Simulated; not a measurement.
Single-point calculation of Cs

System: Cs (Im-3m, 1 atom in the cell).
Method: DFT, PBEsol, PAW with the program's default frozen-core files, scalar-relativistic, no spin polarisation.

It belongs to a series of runs on one base structure; here: PAW files. Figures and captions count atoms from 1; the log counts them from 0 in places.

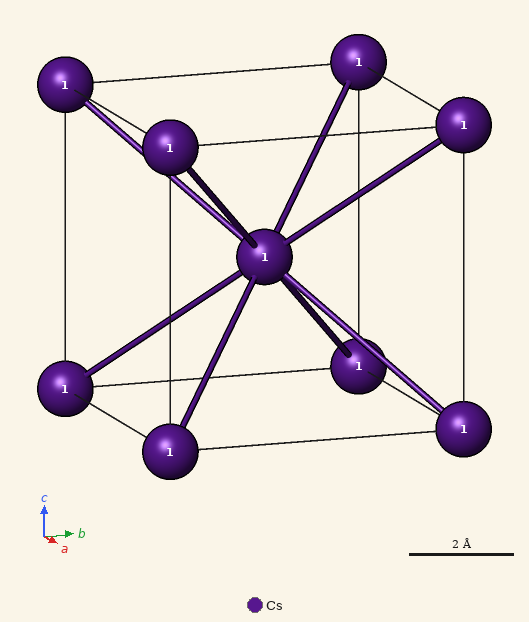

**Figure 1.** The structure (ball-and-stick view of the cell 2 times as large as that of the calculation, set on its symmetry axes, seen slightly off an axis; atoms are numbered from 1 in the order of the input). Near neighbours in the crystal (not all of them lie inside the picture): Cs has 8 Cs at 5.24 Å.

The input:
```yaml
crystal:
  lattice:
    - [-3.0225, 3.0225, 3.0225]
    - [3.0225, -3.0225, 3.0225]
    - [3.0225, 3.0225, -3.0225]
  atoms:
    - { symbol: Cs, position: [0.0, 0.0, 0.0] }
kpoints:
  mp_grid: { grid: [12, 12, 12] }
scf:
  occupations: { method: fermi_dirac, width: 0.05 }
hamiltonian:
  xc: pbesol
  pseudopotentials: { kind: paw }
output:
  forces: true
  stress: true
  eigenvalues: true
```

Hardware: 1 thread of Arm Neoverse V2, 24 GiB of memory available, shared host.

Launched with:
```bash
dft run input.yaml --threads 1 --pin off --max-ram 3072MiB --backend cpu --events-out ev --progress --plain --runs-dir out
```

What the program printed:
```
Engine: dft, aarch64-unknown-linux-gnu
Pseudopotentials: kind: paw
Pseudopotential: Cs, paw, valence charge 9, recommended cutoff 420 eV (normal), Cs.paw
Functional definition: PBEsol
  exchange = pbesol_x
  correlation = pbesol_c
Crystal: 1 atoms, lattice volume = 110.448 Å³
Basis set: ecut = 420 eV, 2171 PW (Γ), exchange–correlation on 72×72×72 points (8 copies of the dense FFT grid, shifted against one another)
Bands: 9, of which v1, the nominal top of the filled ones, is band 5 counted from 1 (4 counted from 0)
Symmetry: 48 space group operations
Space group: Im-3m (ITA 229), of the structure as read, at distance tolerance 4.8e-5 Å
k-points: 72 of 1728
Non-local potential: Cs, projectors of the file, l = 0: 3, l = 1: 2, l = 2: 2, l = 3: 2
PAW form: soft (Blöchl's): semilocal exchange-correlation on the pseudo side does not see the compensation charge
PAW frozen core: Cs, regenerated for the run's functional, and the local potential with it (the file was generated under x = pbe(κ = 0.804, μ = 0.2195149727645171), c = pbe(β = 0.06672455060314922))
PAW one-centre angular grid: Cs, 194 points (default); XC on 64 Gauss nodes
Initial density: superposition of atomic densities (neutral atoms: chi_scale 0, normalization atom), corrected by the library's trained network
Initial wavefunctions: pseudopotential atomic-orbital guess
Functional: x = pbesol(κ = 0.804, μ = 0.12345679012345678), c = pbesol(β = 0.046)
SCF iter   1: F=—  HF=-5585.797899 eV  |F-HF|=—  |Δ(HF+E_count)|=         —  Δρ=5.00e-4  dr2=2.58e-4  ethr=1.77e-3  ⟨swp⟩=6.0  Hψ=5489  notcnv=0
preconditioner: auto → Kerker (q_TF=auto, 1.796 Å⁻¹)  [metal: Δε(μ)=0.058 eV  Ē_g=2.737 eV  σ=0.050 eV  W_gap=0.28  n_scr=12 (ndim 8)  ℏωp=3.5 eV  f_vac=0.000  D(μ)=1.61/eV (n_scr^D=12)]
SCF iter   2: F=—  HF=-5585.798260 eV  |F-HF|=—  |Δ(HF+E_count)|=   3.61e-4  Δρ=2.99e-4  dr2=1.09e-4  ethr=2.87e-6  ⟨swp⟩=2.2  Hψ=1607  notcnv=0
SCF iter   3: F=—  HF=-5585.798310 eV  |F-HF|=—  |Δ(HF+E_count)|=   4.94e-5  Δρ=6.99e-5  dr2=6.70e-6  ethr=1.21e-6  ⟨swp⟩=2.0  Hψ=975  notcnv=0
SCF iter   4: F=—  HF=-5585.798310 eV  |F-HF|=—  |Δ(HF+E_count)|=   1.06e-8  Δρ=2.91e-5  dr2=2.41e-6  ethr=7.44e-8  ⟨swp⟩=2.0  Hψ=928  notcnv=0
SCF iter   5: F=—  HF=-5585.798310 eV  |F-HF|=—  |Δ(HF+E_count)|=   1.98e-8  Δρ=1.24e-5  dr2=1.66e-7  ethr=2.68e-8  ⟨swp⟩=2.0  Hψ=942  notcnv=0
SCF iter   6: F=-5585.798310 eV  HF=-5585.798310 eV  |F-HF|=1.61e-9  |Δ(HF+E_count)|=   5.73e-8  Δρ=1.39e-6  dr2=1.43e-9  ethr=1.11e-9  ⟨swp⟩=5.0  Hψ=3226  notcnv=0
SCF 1 converged in 6 iterations: F = -5585.798310 eV  dr2 = 1.43e-9
  greatest PAW one-centre occupation: 0.931 electrons in one spin orbital (limit 2), on the Cs atom at site 0 (counted from 0), in its partial waves of l = 0
```

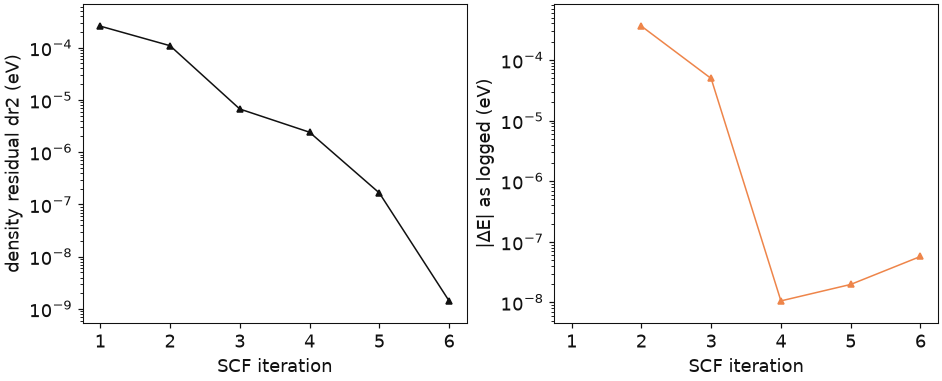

**Figure 2.** Convergence of the self-consistent field: density residual dr2 and size of the energy change against the SCF iteration. The residual falls at every step.

```
SCF converged after 6 iterations
Free energy (F): -5585.798310 eV
Harris-Foulkes:  -5585.798310 eV  (|F-HF|=1.61e-9)
Internal energy: -5585.785898 eV  (E = F + TS)
E sigma→0 (E₀):  -5585.792104 eV
Entropy (-TS):   -0.012412 eV (-12.412 meV/atom)
Fermi energy:    2.318216 eV
--- Per-component energies (eV) ---
  E_band       = -90.967494
  E_kinetic    = 140.938064
  E_local      = -387.314736  (includes V_loc(G=0)·N_el)
  E_nonlocal   = 31.289271
  E_hartree    = 135.107496
  E_xc         = -171.280767
  E_vxc        = -124.245660  (∫ρ·V_xc dr)
  E_paw        = -4983.577789  (= ΣΔE_a)
  E_vpaw       = -21.848906  (= ΣTr[D̂ρ^β])
  E_aug_tail   = -0.000001  (compensation charges beyond the density's cutoff)
  E_ewald      = -351.091596
  E_core_change = 0.144160  (= ΣΔE_core)
  E_smearing   = -0.012412  (= −TS)
  E_closure    = -0.000000  (closes the sum)
  Σ components = -5585.798310   (vs F -5585.798310, Δ=0.00e0)
--- Forces (eV/Å), atoms counted from 1 ---
  atom   1  Cs     0.00000000    -0.00000000    -0.00000000
  max |Σ_I F_I| component: 1.36e-31 eV/Å
--- Stress (GPa, compression-positive) ---
       -0.032394      -0.000000       0.000000
       -0.000000      -0.032394       0.000000
        0.000000       0.000000      -0.032394
  P = ⅓ Tr σ = -0.0324 GPa (-0.324 kbar)
--- Band table (eV; the first three rows and the last of 72) ---
  k-point 0: bands = ["-21.5076", "-8.2163", "-8.2163", "-8.2163", "0.5944", "4.8430", "4.8430", "4.8430", "5.7455"]
  k-point 1: bands = ["-21.5070", "-8.2274", "-8.2199", "-8.2164", "0.6748", "4.7532", "4.7684", "4.9227", "5.5982"]
  k-point 2: bands = ["-21.5056", "-8.2574", "-8.2296", "-8.2164", "0.9074", "4.4753", "4.5451", "5.1592", "5.5033"]
  k-point 71: bands = ["-21.4931", "-8.3290", "-8.3290", "-8.3290", "2.9447", "2.9447", "5.4041", "5.4041", "5.4041"]
```

Key numbers:

| quantity | value |
| --- | --- |
| outcome | converged |
| space group (tolerance 0.01 Å) | Im-3m (229) |
| electrons treated | 9 |
| free energy | −5585.7983 eV |
| Fermi energy | 2.318 eV |
| pressure | −0.03 GPa |
| largest force (length of the vector) | under 0.001 eV/Å |
| wall time | 3.6 s |
| peak memory | 0.37 GiB |
